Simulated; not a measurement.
**LiPdRu: one candidate of a structure search**

The task: take a trial cell of LiPdRu to zero force and stress.

Computed with an electronic-structure code (DFT PBE, scalar-relativistic, plane waves, PAW, unless a step's input says otherwise).

### 1 The system as given

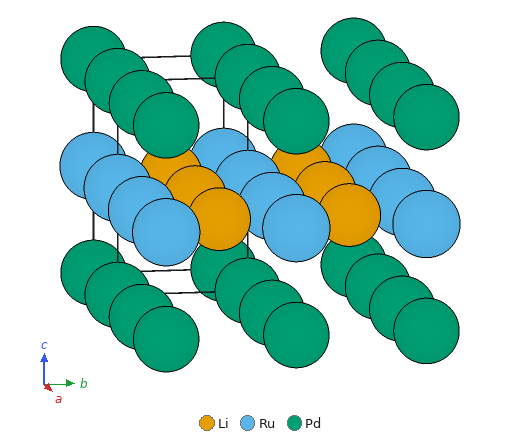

The starting structure, seen slightly off an axis (lithium amber, ruthenium blue, palladium teal). 3×2×1 cells are drawn. Atoms on the faces are drawn again on the opposite ones.

Structure file:

```cif
data_structure
_symmetry_space_group_name_H-M 'P4/mmm'
_symmetry_Int_Tables_number 123
_cell_length_a 3.0530
_cell_length_b 3.0530
_cell_length_c 5.0041
_cell_angle_alpha 90.000
_cell_angle_beta 90.000
_cell_angle_gamma 90.000
_cell_volume 46.64
loop_
_atom_site_label
_atom_site_type_symbol
_atom_site_symmetry_multiplicity
_atom_site_Wyckoff_symbol
_atom_site_fract_x
_atom_site_fract_y
_atom_site_fract_z
_atom_site_occupancy
Li1 Li 1 d 0.50000 0.50000 0.50000 1
Ru1 Ru 1 b 0.00000 0.00000 0.50000 1
Pd1 Pd 1 a 0.00000 0.00000 0.00000 1
```

Recipe of the guess: random cell by space group and Wyckoff sites (P4/mmm, No. 123). Lengths come from tabulated atomic sizes and are only a guess.

### 2 Probe: one point on a coarse mesh

The input, input.yaml:

```yaml
crystal:
  lattice:
    - [3.05295086, 0.0, 0.0]
    - [0.0, 3.05295086, 0.0]
    - [0.0, 0.0, 5.00412974]
  atoms:
    - { symbol: Li, position: [0.5, 0.5, 0.5] }
    - { symbol: Ru, position: [0.0, 0.0, 0.5] }
    - { symbol: Pd, position: [0.0, 0.0, 0.0] }
basis:
  ecutwfc: 420
kpoints:
  mp_grid: { grid: [6, 6, 4] }
hamiltonian:
  xc: pbe
scf:
  occupations: { method: gaussian, width: 0.1 }
  lower_state_search: "off"
output:
  forces: true
  stress: true
  eigenvalues: true
```

Launch:

```sh
> dft run input.yaml --threads 1 --pin off --max-ram 2048MiB --backend cpu --events-out ev --progress --plain --runs-dir out
```

Output, cut to the lines that bear on the results:

```text
[...]
SCF converged after 7 iterations
Free energy (F): -13052.581301 eV
[...]
E sigma→0 (E₀):  -13052.566891 eV
Entropy (-TS):   -0.028820 eV (-9.607 meV/atom)
Fermi energy:    12.792099 eV
[...]
--- Forces (eV/Å), atoms counted from 1 ---
  atom   1  Li     0.00000000     0.00000000     0.00000000
  atom   2  Ru     0.00000000    -0.00000000     0.00000000
  atom   3  Pd    -0.00000000    -0.00000000     0.00000000
[...]
--- Stress (GPa, compression-positive) ---
        9.619306       0.000000       0.000000
        0.000000       9.619306       0.000000
        0.000000       0.000000      -4.946406
  P = ⅓ Tr σ = 4.7641 GPa (47.641 kbar)
--- Band table (eV; the first three rows and the last of 30) ---
  k-point 0: bands = ["-71.4028", "-58.9584", "-37.5110", "-36.9143", "-36.9143", "-32.0209", "-29.2283", "-28.8545", "-28.8545", "7.3750", "8.6200", "9.4165", "10.1924", "10.1924", "10.4122", "10.8999", "11.7238", "13.0362", "13.0478", "13.4541", "13.4541", "19.4423", "21.5913"]
[...]
```

It took 1.9 s on 1 thread of Intel Xeon Platinum 8488C (Sapphire Rapids), shared host; peak memory 0.36 GiB.

The probe gives pressure 4.8 GPa, largest force 0.00 eV/Å, gap on this mesh none (metal). A cheap, loose relaxation comes first.

### 3 A loose first relaxation

Edit input.yaml of step 2 so:

```diff
@@ -22 +22,6 @@
   eigenvalues: true
+relax:
+  adjacent_minimum: "off"
+  f_tol: 0.04
+  max_steps: 70
+  cell: { stress_tol: 0.4 }
```

Launch:

```sh
> dft run input.yaml --threads 1 --pin off --max-ram 2048MiB --backend cpu --events-out ev --progress --plain --runs-dir out
```

Output:

```text
Warning: RAYON_NUM_THREADS=1 ignored (pool sized by the plan → 1); use --threads N
Engine: dft, x86_64-unknown-linux-gnu
Pseudopotentials: kind: paw
Pseudopotential: Li, paw, valence charge 3, recommended cutoff 420 eV (normal), Li.paw
Pseudopotential: Ru, paw, valence charge 16, recommended cutoff 420 eV (normal), Ru.paw
Pseudopotential: Pd, paw, valence charge 18, recommended cutoff 420 eV (normal), Pd.paw
Functional definition: PBE
  parameter kappa = 0.804
  parameter beta = 0.06672455060314922
  exchange = pbe_x(kappa = kappa, mu = beta*pi^2/3)
  correlation = pbe_c(beta = beta)
Crystal: 3 atoms, lattice volume = 46.641 Å³
Basis set: ecut = 420 eV, 897 PW (Γ), exchange–correlation on 48×48×72 points (8 copies of the dense FFT grid, shifted against one another)
Bands: 23, of which v1, the nominal top of the filled ones, is band 19 counted from 1 (18 counted from 0)
Symmetry: 16 space group operations
Space group: P4/mmm (ITA 123), of the structure as read, at distance tolerance 3.6e-5 Å
k-points: 30 of 144
Non-local potential: Li, projectors of the file, l = 0: 3, l = 1: 2, l = 2: 1
Non-local potential: Ru, projectors of the file, l = 0: 3, l = 1: 2, l = 2: 2, l = 3: 1
Non-local potential: Pd, projectors of the file, l = 0: 2, l = 1: 2, l = 2: 2, l = 3: 1
PAW form: soft (Blöchl's): semilocal exchange-correlation on the pseudo side does not see the compensation charge
PAW one-centre angular grid: Li, 110 points (default); XC on 64 Gauss nodes
PAW one-centre angular grid: Ru, 590 points (default); XC on 64 Gauss nodes
PAW one-centre angular grid: Pd, 590 points (default); XC on 64 Gauss nodes
Initial density: superposition of atomic densities (neutral atoms: chi_scale 0, normalization atom), corrected by the library's trained network
Initial wavefunctions: pseudopotential atomic-orbital guess
Functional: x = pbe(κ = 0.804, μ = 0.2195149727645171), c = pbe(β = 0.06672455060314922)
SCF iter   1: F=—  HF=-13052.583291 eV  |F-HF|=—  |Δ(HF+E_count)|=         —  Δρ=1.16e-2  dr2=1.45e-2  ethr=1.77e-3  ⟨swp⟩=5.3  Hψ=2778  notcnv=0
preconditioner: auto → Kerker (q_TF=auto, 2.625 Å⁻¹)  [metal: Δε(μ)=0.014 eV  Ē_g=5.743 eV  σ=0.100 eV  W_gap=0.08  n_scr=16 (ndim 8)  ℏωp=23.7 eV  f_vac=0.000  D(μ)=5.87/eV (n_scr^D=98)]
SCF iter   2: F=—  HF=-13052.581923 eV  |F-HF|=—  |Δ(HF+E_count)|=   1.37e-3  Δρ=5.80e-3  dr2=4.43e-3  ethr=3.92e-5  ⟨swp⟩=1.5  Hψ=985  notcnv=0
SCF iter   3: F=—  HF=-13052.581253 eV  |F-HF|=—  |Δ(HF+E_count)|=   6.70e-4  Δρ=5.68e-4  dr2=1.65e-4  ethr=1.20e-5  ⟨swp⟩=1.6  Hψ=923  notcnv=0
SCF iter   4: F=—  HF=-13052.581274 eV  |F-HF|=—  |Δ(HF+E_count)|=   2.06e-5  Δρ=1.91e-4  dr2=1.58e-5  ethr=4.46e-7  ⟨swp⟩=2.1  Hψ=900  notcnv=0
SCF iter   5: F=—  HF=-13052.581301 eV  |F-HF|=—  |Δ(HF+E_count)|=   2.69e-5  Δρ=5.32e-5  dr2=1.30e-6  ethr=4.26e-8  ⟨swp⟩=2.2  Hψ=962  notcnv=0
SCF iter   6: F=—  HF=-13052.581301 eV  |F-HF|=—  |Δ(HF+E_count)|=   2.22e-7  Δρ=1.63e-5  dr2=1.65e-7  ethr=3.50e-9  ⟨swp⟩=2.1  Hψ=1033  notcnv=0
SCF iter   7: F=-13052.581301 eV  HF=-13052.581301 eV  |F-HF|=4.64e-9  |Δ(HF+E_count)|=   6.91e-9  Δρ=5.08e-6  dr2=2.26e-8  ethr=2.70e-10  ⟨swp⟩=4.8  Hψ=2419  notcnv=0
SCF 1 converged in 7 iterations: F = -13052.581301 eV  dr2 = 2.26e-8
relax step   1: F+E_penalty+E_count = -13052.58130096 eV  Δ(F+E_penalty+E_count) = +0.000e0 eV  max|allowed force component| = 2.104e-30 eV/Å  Δτ_max = 0.0000 Å  P = +4.764 GPa  Ω = 46.641 Å³  (7 SCF iters, dr2 threshold 1.00e-7 eV, accepted)
Crystal: 3 atoms, lattice volume = 48.093 Å³
Basis set: ecut = 420 eV, 945 PW (Γ), exchange–correlation on 48×48×72 points (8 copies of the dense FFT grid, shifted against one another)
Initial density: handed on by an earlier stage of this run
Initial wavefunctions: those handed on with the density
iter 1 solved again at ethr=5.04e-5 eV; its pass at ethr=3.10e-3 eV (dr2=1.86e-2 eV) is discarded
SCF iter   1: F=—  HF=-13052.711239 eV  |F-HF|=—  |Δ(HF+E_count)|=         —  Δρ=4.65e-3  dr2=1.85e-2  ethr=5.04e-5  ⟨swp⟩=2.0  Hψ=3541  notcnv=0
preconditioner: auto → Kerker (q_TF=auto, 2.612 Å⁻¹)  [metal: Δε(μ)=0.039 eV  Ē_g=5.680 eV  σ=0.100 eV  W_gap=0.22  n_scr=16 (ndim 8)  ℏωp=23.3 eV  f_vac=0.000  D(μ)=5.72/eV (n_scr^D=74)]
SCF iter   2: F=—  HF=-13052.709617 eV  |F-HF|=—  |Δ(HF+E_count)|=   1.62e-3  Δρ=2.71e-3  dr2=7.57e-3  ethr=5.01e-5  ⟨swp⟩=1.0  Hψ=690  notcnv=0
SCF iter   3: F=—  HF=-13052.708422 eV  |F-HF|=—  |Δ(HF+E_count)|=   1.20e-3  Δρ=4.55e-4  dr2=3.32e-4  ethr=2.05e-5  ⟨swp⟩=1.0  Hψ=691  notcnv=0
SCF iter   4: F=—  HF=-13052.708377 eV  |F-HF|=—  |Δ(HF+E_count)|=   4.44e-5  Δρ=1.84e-4  dr2=1.64e-5  ethr=8.97e-7  ⟨swp⟩=1.6  Hψ=735  notcnv=0
SCF iter   5: F=—  HF=-13052.708393 eV  |F-HF|=—  |Δ(HF+E_count)|=   1.52e-5  Δρ=5.42e-5  dr2=1.86e-6  ethr=4.43e-8  ⟨swp⟩=2.1  Hψ=1058  notcnv=0
SCF iter   6: F=-13052.708393 eV  HF=-13052.708393 eV  |F-HF|=3.33e-8  |Δ(HF+E_count)|=   1.41e-7  Δρ=1.40e-5  dr2=9.54e-8  ethr=8.11e-10  ⟨swp⟩=5.2  Hψ=2918  notcnv=0
SCF 2 converged in 6 iterations: F = -13052.708393 eV  dr2 = 9.54e-8
relax step   2: F+E_penalty+E_count = -13052.70839288 eV  Δ(F+E_penalty+E_count) = -1.271e-1 eV  max|allowed force component| = 7.593e-29 eV/Å  Δτ_max = 0.0000 Å  P = +2.953 GPa  Ω = 48.093 Å³  energy of the carried Pulay correction = -1.511e-4 eV  (6 SCF iters, dr2 threshold 3.00e-7 eV, accepted)
Crystal: 3 atoms, lattice volume = 50.371 Å³
Basis set: ecut = 420 eV, 983 PW (Γ), exchange–correlation on 48×48×72 points (8 copies of the dense FFT grid, shifted against one another)
iter 1 solved again at ethr=2.32e-4 eV; its pass at ethr=3.10e-3 eV (dr2=8.59e-2 eV) is discarded
SCF iter   1: F=—  HF=-13052.800818 eV  |F-HF|=—  |Δ(HF+E_count)|=         —  Δρ=9.17e-3  dr2=8.59e-2  ethr=2.32e-4  ⟨swp⟩=1.0  Hψ=3953  notcnv=0
preconditioner: auto → Kerker (q_TF=auto, 2.592 Å⁻¹)  [metal: Δε(μ)=0.038 eV  Ē_g=5.616 eV  σ=0.100 eV  W_gap=0.21  n_scr=14 (ndim 8)  ℏωp=22.8 eV  f_vac=0.000  D(μ)=5.86/eV (n_scr^D=90)]
SCF iter   2: F=—  HF=-13052.792093 eV  |F-HF|=—  |Δ(HF+E_count)|=   8.73e-3  Δρ=4.77e-3  dr2=2.71e-2  ethr=2.32e-4  ⟨swp⟩=1.0  Hψ=690  notcnv=0
SCF iter   3: F=—  HF=-13052.787848 eV  |F-HF|=—  |Δ(HF+E_count)|=   4.25e-3  Δρ=9.97e-4  dr2=1.41e-3  ethr=7.32e-5  ⟨swp⟩=1.0  Hψ=691  notcnv=0
SCF iter   4: F=—  HF=-13052.787598 eV  |F-HF|=—  |Δ(HF+E_count)|=   2.50e-4  Δρ=3.85e-4  dr2=8.75e-5  ethr=3.82e-6  ⟨swp⟩=2.0  Hψ=910  notcnv=0
SCF iter   5: F=—  HF=-13052.787590 eV  |F-HF|=—  |Δ(HF+E_count)|=   7.83e-6  Δρ=1.21e-4  dr2=9.20e-6  ethr=2.37e-7  ⟨swp⟩=2.1  Hψ=1051  notcnv=0
SCF iter   6: F=—  HF=-13052.787591 eV  |F-HF|=—  |Δ(HF+E_count)|=   1.20e-6  Δρ=3.19e-5  dr2=5.79e-7  ethr=2.49e-8  ⟨swp⟩=1.9  Hψ=774  notcnv=0
SCF iter   7: F=-13052.787592 eV  HF=-13052.787592 eV  |F-HF|=1.31e-8  |Δ(HF+E_count)|=   2.20e-7  Δρ=6.86e-6  dr2=1.87e-8  ethr=8.11e-10  ⟨swp⟩=5.3  Hψ=2830  notcnv=0
SCF 3 converged in 7 iterations: F = -13052.787592 eV  dr2 = 1.87e-8
relax step   3: F+E_penalty+E_count = -13052.78759166 eV  Δ(F+E_penalty+E_count) = -7.920e-2 eV  max|allowed force component| = 1.183e-30 eV/Å  Δτ_max = 0.0000 Å  P = +1.793 GPa  Ω = 50.371 Å³  energy of the carried Pulay correction = -3.480e-4 eV  (7 SCF iters, dr2 threshold 3.00e-7 eV, accepted)
Crystal: 3 atoms, lattice volume = 52.205 Å³
Basis set: ecut = 420 eV, 1025 PW (Γ), exchange–correlation on 48×48×72 points (8 copies of the dense FFT grid, shifted against one another)
iter 1 solved again at ethr=6.17e-4 eV; its pass at ethr=3.10e-3 eV (dr2=2.28e-1 eV) is discarded
SCF iter   1: F=—  HF=-13052.811144 eV  |F-HF|=—  |Δ(HF+E_count)|=         —  Δρ=1.31e-2  dr2=2.28e-1  ethr=6.17e-4  ⟨swp⟩=1.0  Hψ=3501  notcnv=0
preconditioner: auto → Kerker (q_TF=auto, 2.576 Å⁻¹)  [metal: Δε(μ)=0.024 eV  Ē_g=5.429 eV  σ=0.100 eV  W_gap=0.14  n_scr=14 (ndim 8)  ℏωp=22.4 eV  f_vac=0.004  D(μ)=6.25/eV (n_scr^D=98)]
SCF iter   2: F=—  HF=-13052.793754 eV  |F-HF|=—  |Δ(HF+E_count)|=   1.74e-2  Δρ=5.52e-3  dr2=5.42e-2  ethr=6.17e-4  ⟨swp⟩=1.0  Hψ=690  notcnv=0
SCF iter   3: F=—  HF=-13052.788126 eV  |F-HF|=—  |Δ(HF+E_count)|=   5.63e-3  Δρ=1.36e-3  dr2=2.24e-3  ethr=1.46e-4  ⟨swp⟩=1.0  Hψ=690  notcnv=0
SCF iter   4: F=—  HF=-13052.787748 eV  |F-HF|=—  |Δ(HF+E_count)|=   3.79e-4  Δρ=3.15e-4  dr2=8.50e-5  ethr=6.06e-6  ⟨swp⟩=1.5  Hψ=805  notcnv=0
SCF iter   5: F=—  HF=-13052.787744 eV  |F-HF|=—  |Δ(HF+E_count)|=   3.51e-6  Δρ=1.22e-4  dr2=1.24e-5  ethr=2.30e-7  ⟨swp⟩=2.1  Hψ=1129  notcnv=0
SCF iter   6: F=—  HF=-13052.787744 eV  |F-HF|=—  |Δ(HF+E_count)|=   5.07e-7  Δρ=3.28e-5  dr2=5.74e-7  ethr=3.35e-8  ⟨swp⟩=2.1  Hψ=839  notcnv=0
SCF iter   7: F=-13052.787744 eV  HF=-13052.787744 eV  |F-HF|=2.27e-8  |Δ(HF+E_count)|=   2.69e-7  Δρ=7.07e-6  dr2=2.23e-8  ethr=8.11e-10  ⟨swp⟩=5.1  Hψ=2774  notcnv=0
SCF 4 converged in 7 iterations: F = -13052.787744 eV  dr2 = 2.23e-8
relax step   4: F+E_penalty+E_count = -13052.78774419 eV  Δ(F+E_penalty+E_count) = -1.525e-4 eV  max|allowed force component| = 2.597e-30 eV/Å  Δτ_max = 0.0000 Å  P = -1.481 GPa  Ω = 52.205 Å³  energy of the carried Pulay correction = -9.058e-4 eV  (7 SCF iters, dr2 threshold 3.00e-7 eV, accepted)
Crystal: 3 atoms, lattice volume = 51.426 Å³
iter 1 solved again at ethr=1.07e-4 eV; its pass at ethr=3.10e-3 eV (dr2=3.98e-2 eV) is discarded
SCF iter   1: F=—  HF=-13052.797294 eV  |F-HF|=—  |Δ(HF+E_count)|=         —  Δρ=5.63e-3  dr2=3.96e-2  ethr=1.07e-4  ⟨swp⟩=1.8  Hψ=3294  notcnv=0
preconditioner: auto → Kerker (q_TF=auto, 2.583 Å⁻¹)  [metal: Δε(μ)=0.023 eV  Ē_g=5.453 eV  σ=0.100 eV  W_gap=0.13  n_scr=14 (ndim 8)  ℏωp=22.6 eV  f_vac=0.001  D(μ)=5.95/eV (n_scr^D=90)]
SCF iter   2: F=—  HF=-13052.794326 eV  |F-HF|=—  |Δ(HF+E_count)|=   2.97e-3  Δρ=2.46e-3  dr2=1.02e-2  ethr=1.07e-4  ⟨swp⟩=1.0  Hψ=690  notcnv=0
SCF iter   3: F=—  HF=-13052.793256 eV  |F-HF|=—  |Δ(HF+E_count)|=   1.07e-3  Δρ=5.66e-4  dr2=4.53e-4  ethr=2.74e-5  ⟨swp⟩=1.0  Hψ=690  notcnv=0
SCF iter   4: F=—  HF=-13052.793184 eV  |F-HF|=—  |Δ(HF+E_count)|=   7.14e-5  Δρ=1.38e-4  dr2=1.38e-5  ethr=1.22e-6  ⟨swp⟩=1.3  Hψ=698  notcnv=0
SCF iter   5: F=—  HF=-13052.793195 eV  |F-HF|=—  |Δ(HF+E_count)|=   1.05e-5  Δρ=4.84e-5  dr2=1.92e-6  ethr=3.72e-8  ⟨swp⟩=2.2  Hψ=991  notcnv=0
SCF iter   6: F=-13052.793195 eV  HF=-13052.793195 eV  |F-HF|=6.11e-9  |Δ(HF+E_count)|=   4.82e-8  Δρ=1.58e-5  dr2=1.45e-7  ethr=8.11e-10  ⟨swp⟩=5.5  Hψ=2936  notcnv=0
SCF 5 converged in 6 iterations: F = -13052.793195 eV  dr2 = 1.45e-7
relax step   5: F+E_penalty+E_count = -13052.79319477 eV  Δ(F+E_penalty+E_count) = -5.451e-3 eV  max|allowed force component| = 1.709e-30 eV/Å  Δτ_max = 0.0000 Å  P = -0.059 GPa  Ω = 51.426 Å³  energy of the carried Pulay correction = -6.545e-4 eV  (6 SCF iters, dr2 threshold 3.00e-7 eV, accepted)
Initial wavefunctions: pseudopotential atomic-orbital guess (no wavefunctions were taken with the density)
iter 1 solved again at ethr=1.77e-7 eV; its pass at ethr=3.10e-3 eV (dr2=6.57e-5 eV) is discarded
SCF iter   1: F=—  HF=-13052.794156 eV  |F-HF|=—  |Δ(HF+E_count)|=         —  Δρ=5.85e-4  dr2=8.76e-6  ethr=1.77e-7  ⟨swp⟩=3.0  Hψ=4564  notcnv=0
preconditioner: auto → Kerker (q_TF=auto, 2.583 Å⁻¹)  [metal: Δε(μ)=0.017 eV  Ē_g=5.445 eV  σ=0.100 eV  W_gap=0.10  n_scr=14 (ndim 8)  ℏωp=22.6 eV  f_vac=0.001  D(μ)=6.12/eV (n_scr^D=90)]
SCF iter   2: F=—  HF=-13052.794846 eV  |F-HF|=—  |Δ(HF+E_count)|=   6.90e-4  Δρ=2.97e-4  dr2=1.95e-6  ethr=2.37e-8  ⟨swp⟩=2.6  Hψ=1172  notcnv=0
SCF iter   3: F=—  HF=-13052.795056 eV  |F-HF|=—  |Δ(HF+E_count)|=   2.10e-4  Δρ=4.24e-5  dr2=1.10e-7  ethr=5.28e-9  ⟨swp⟩=2.1  Hψ=909  notcnv=0
SCF iter   4: F=—  HF=-13052.795060 eV  |F-HF|=—  |Δ(HF+E_count)|=   3.88e-6  Δρ=3.63e-6  dr2=1.01e-8  ethr=2.97e-10  ⟨swp⟩=2.1  Hψ=920  notcnv=0
iter 5 did not close the SCF: its close was put off for the readings that it lacked (scf_convergence_deferred on its scf_iter line)
SCF iter   5: F=-13052.795060 eV  HF=-13052.795060 eV  |F-HF|=3.06e-10  |Δ(HF+E_count)|=   5.69e-9  Δρ=1.34e-6  dr2=1.71e-9  ethr=2.73e-11  ⟨swp⟩=1.4  Hψ=711  notcnv=0
SCF iter   6: F=-13052.795060 eV  HF=-13052.795060 eV  |F-HF|=1.46e-11  |Δ(HF+E_count)|=  4.37e-11  Δρ=2.96e-7  dr2=4.52e-11  ethr=4.62e-12  ⟨swp⟩=2.4  Hψ=2298  notcnv=0
SCF 6 converged in 6 iterations: F = -13052.795060 eV  dr2 = 4.52e-11
relax step   6: F+E_penalty+E_count = -13052.79505998 eV  Δ(F+E_penalty+E_count) = -1.865e-3 eV  max|allowed force component| = 1.841e-30 eV/Å  Δτ_max = 0.0000 Å  P = +0.066 GPa  Ω = 51.426 Å³  stress off target by 1.61e-1 GPa  SCF on the basis re-selected at this cell (its energy is not comparable with the rows above)  (6 SCF iters)
basis re-selected at this cell: Δ(F+E_penalty+E_count) = -1.865e-3 eV, ΔP = +0.125 GPa vs the last step (what re-selecting the basis moved, of the pressure what is left beyond the Pulay correction that the steps carried, after the strain that the cell walked since its last selection, with what the two solves' SCF thresholds leave and, on support functions, any second-order correction that the steps lacked; it is no measure of the basis error at this ecutwfc). This SCF's stress stands 1.61e-1 GPa from its target on what of the cell is left free (relax.cell.stress_tol is 4.00e-1 GPa) and its largest allowed force component is 1.84e-30 eV/Å (relax.f_tol is 4.00e-2 eV/Å): within both
SCF converged after 6 iterations
Free energy (F): -13052.795060 eV
Harris-Foulkes:  -13052.795060 eV  (|F-HF|=1.46e-11)
Internal energy: -13052.764441 eV  (E = F + TS)
E sigma→0 (E₀):  -13052.779750 eV
Entropy (-TS):   -0.030619 eV (-10.206 meV/atom)
Fermi energy:    11.317620 eV
--- Per-component energies (eV) ---
  E_band       = -579.111074
  E_kinetic    = 1052.934475
  E_local      = -4647.768072  (includes V_loc(G=0)·N_el)
  E_nonlocal   = 532.646141
  E_hartree    = 1755.741939
  E_xc         = -367.053988
  E_vxc        = -460.541099  (∫ρ·V_xc dr)
  E_paw        = -7234.626216  (= ΣΔE_a)
  E_vpaw       = -567.866377  (= ΣTr[D̂ρ^β])
  E_aug_tail   = 0.000018  (compensation charges beyond the density's cutoff)
  E_ewald      = -4144.638739
  E_smearing   = -0.030619  (= −TS)
  E_closure    = -0.000000  (closes the sum)
  Σ components = -13052.795060   (vs F -13052.795060, Δ=0.00e0)
--- Forces (eV/Å), atoms counted from 1 ---
  atom   1  Li     0.00000000     0.00000000     0.00000000
  atom   2  Ru    -0.00000000    -0.00000000     0.00000000
  atom   3  Pd    -0.00000000    -0.00000000     0.00000000
  max |Σ_I F_I| component: 1.18e-30 eV/Å
--- Stress (GPa, compression-positive) ---
        0.161294       0.000000       0.000000
        0.000000       0.161294       0.000000
        0.000000       0.000000      -0.125025
  P = ⅓ Tr σ = 0.0659 GPa (0.659 kbar)
--- Band table (eV; the first three rows and the last of 30) ---
  k-point 0: bands = ["-73.1541", "-60.4863", "-39.3810", "-38.6343", "-38.6343", "-33.4095", "-30.8570", "-30.3402", "-30.3402", "5.8038", "6.9595", "8.0383", "8.0383", "8.1219", "9.5258", "9.7763", "9.8997", "11.4037", "12.0294", "12.0294", "12.2843", "18.5381", "18.8246"]
  k-point 1: bands = ["-73.1541", "-60.4870", "-39.3681", "-38.6342", "-38.6342", "-33.4095", "-30.8829", "-30.3406", "-30.3406", "6.5452", "7.2497", "8.2394", "8.3597", "8.3597", "9.2277", "9.3685", "9.7994", "11.3462", "11.3717", "11.3846", "11.3846", "19.2720", "19.3930"]
  k-point 2: bands = ["-73.1540", "-60.4877", "-39.3550", "-38.6341", "-38.6341", "-33.4095", "-30.9088", "-30.3410", "-30.3410", "7.7378", "8.1260", "8.2706", "8.4007", "8.8486", "8.8486", "9.1681", "9.6160", "9.8234", "10.6129", "10.6129", "11.3388", "20.0125", "20.0125"]
  k-point 29: bands = ["-73.1512", "-60.4789", "-39.3506", "-38.6598", "-38.6598", "-33.4056", "-30.8961", "-30.4096", "-30.4096", "8.0946", "8.0946", "8.4148", "8.4941", "9.3773", "9.3773", "9.6173", "10.1412", "10.2111", "12.2617", "14.5020", "14.5020", "16.3237", "16.7490"]
--- Relaxed structure (5 steps of the walk, 5 accepted, 1 SCFs on fresh bases) ---
  F+E_penalty+E_count = -13052.79505998 eV   max|allowed force component| = 1.841e-30 eV/Å   (the final SCF, on the basis selected at the relaxed cell)
  cell:  # Å, volume = 51.4257 Å³
    - [3.2643777048481004, 1.1434107649118265e-33, 0.0]
    - [1.1434107649118265e-33, 3.2643777048481004, 0.0]
    - [0.0, 0.0, 4.825915680645719]
  atoms:
    - { symbol: Li, position: [0.5, 0.5, 0.5] }
    - { symbol: Ru, position: [-1.38843788303398e-35, -5.765906072776996e-37, 0.5] }
    - { symbol: Pd, position: [-2.128668562493999e-35, 9.048333403022334e-37, 0.0] }
```

It took 14 s on 1 thread of Intel Xeon Platinum 8488C (Sapphire Rapids), shared host; peak memory 0.39 GiB.

Relaxation path:

```csv
step,E - E(step 1) (eV/cell),largest force component (eV/Å),pressure (GPa),volume (Å³)
1,0.0000,0.0000,4.76,46.64
2,-0.1271,0.0000,2.95,48.09
3,-0.2063,0.0000,1.79,50.37
4,-0.2064,0.0000,-1.48,52.20
5,-0.2119,0.0000,-0.06,51.43
6,-0.2138,0.0000,0.07,51.43
```

Step 1 is the start. Step 6 repeats the geometry before it on a plane-wave basis chosen anew for that cell, so its energy need not be comparable with the rows above.

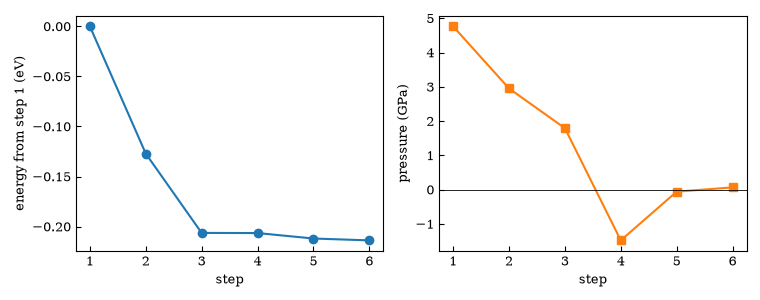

Energy and pressure along the relaxation.

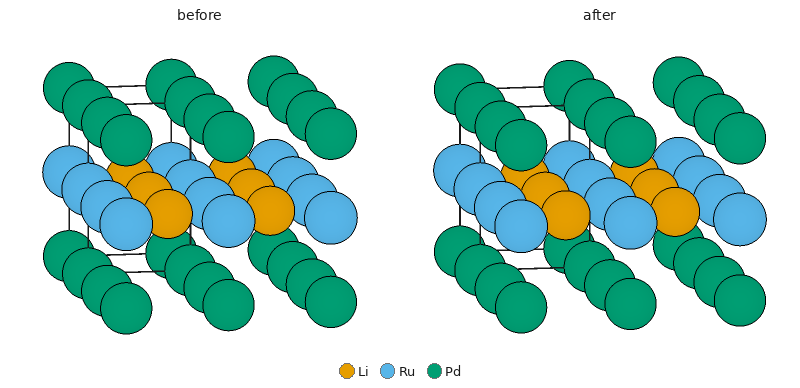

Before and after, at one scale.

|  | before | after | change |
| --- | --- | --- | --- |
| a (Å) | 3.053 | 3.264 | +6.9 % |
| b (Å) | 3.053 | 3.264 | +6.9 % |
| c (Å) | 5.004 | 4.826 | -3.6 % |
| volume (Å³/atom) | 15.55 | 17.14 | +10.3 % |
| shortest distance (Å) | 2.159 | 2.308 | +6.9 % |
| space group (0.01 Å) | P4/mmm | P4/mmm | same |

Forces and stress were held to the start's 16 operations: a distortion of lower symmetry was not tested.

[end of part 1 of 2]
